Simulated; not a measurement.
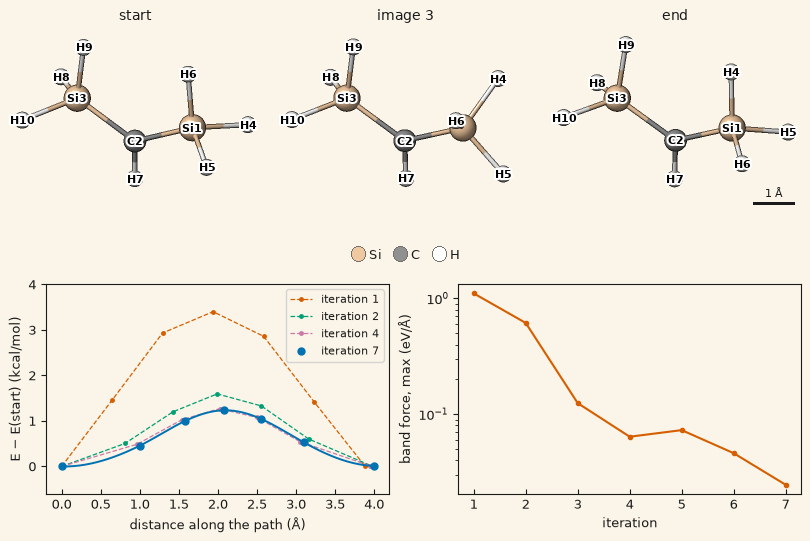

A search for the minimum-energy path of CH$_{7}$Si$_{2}$ (charge −1) by the nudged elastic band. Images are numbered from 0 (start) to 6 (end). The plot follows the band through its iterations. A ball-and-stick model, seen at a tilt.

Theory: RKS PBE0-D4/def2-SVP.

The input:
```yaml
crystal:
  periodic: [false, false, false]
  atoms:
    - { symbol: Si, position_ang: [-1.12188, 0.842382, -0.729094] }
    - { symbol: C, position_ang: [0.084005, -0.466415, -0.586453] }
    - { symbol: Si, position_ang: [1.103186, -0.745145, 0.852699] }
    - { symbol: H, position_ang: [-2.574844, 0.45719, -1.033771] }
    - { symbol: H, position_ang: [-0.930965, 1.91084, -1.814722] }
    - { symbol: H, position_ang: [-1.23378, 1.660041, 0.539593] }
    - { symbol: H, position_ang: [0.225538, -1.130571, -1.451671] }
    - { symbol: H, position_ang: [1.035516, -2.118842, 1.531471] }
    - { symbol: H, position_ang: [0.785615, 0.218086, 1.97611] }
    - { symbol: H, position_ang: [2.627607, -0.627587, 0.715829] }
total_charge: -1
basis:
  gaussian: { orbitals: def2-SVP }
hamiltonian:
  xc: pbe0
  dispersion: d4
neb:
  order_check: false
  images: 5
  f_tol: 0.03
  max_iterations: 60
  initial_path: idpp
  spring: { min: 2.0, max: 10.0 }
  final_atoms:
    - { symbol: Si, position_ang: [-1.03102298, 0.93624856, -0.74604787] }
    - { symbol: C, position_ang: [0.29624494, -0.25359089, -0.64705645] }
    - { symbol: Si, position_ang: [0.96137057, -0.89053859, 0.88262864] }
    - { symbol: H, position_ang: [-1.73517562, 1.12507658, 0.58071032] }
    - { symbol: H, position_ang: [-2.16398912, 0.62590736, -1.7270363] }
    - { symbol: H, position_ang: [-0.73873641, 2.38304628, -1.17265153] }
    - { symbol: H, position_ang: [0.81536688, -0.51841222, -1.57991283] }
    - { symbol: H, position_ang: [1.15019074, -2.40656284, 0.97990457] }
    - { symbol: H, position_ang: [0.0912946, -0.55331577, 2.07479218] }
    - { symbol: H, position_ang: [2.3544544, -0.44787947, 1.35466027] }
```

Command:
```bash
dft run input.yaml --threads 1 --pin off --max-ram 2048MiB --backend cpu --events-out ev --progress --plain --runs-dir out
```

Question: Did the band converge, and can the barrier be trusted?

Answer: The run is converged, with reservations. The band converged in 7 iterations. The largest component of the band force went from 1.1 to 0.025 eV/Å. The climbing image converged on the top of the path. Its curvatures weren't checked. The first iteration put the highest image at 3.40 kcal/mol. The two ends have nearly the same energy, and the highest point, image 3, lies 1.23 kcal/mol above the start.

Limits of the set-up: the basis has no diffuse functions, which an anion needs.

The PBE0-D4/def2-SVP path search behind this (10 atoms in its input) took 1.9 min on one thread of Arm Neoverse V1, with a peak memory of 0.17 GiB. The host was shared, and the program was a development build.
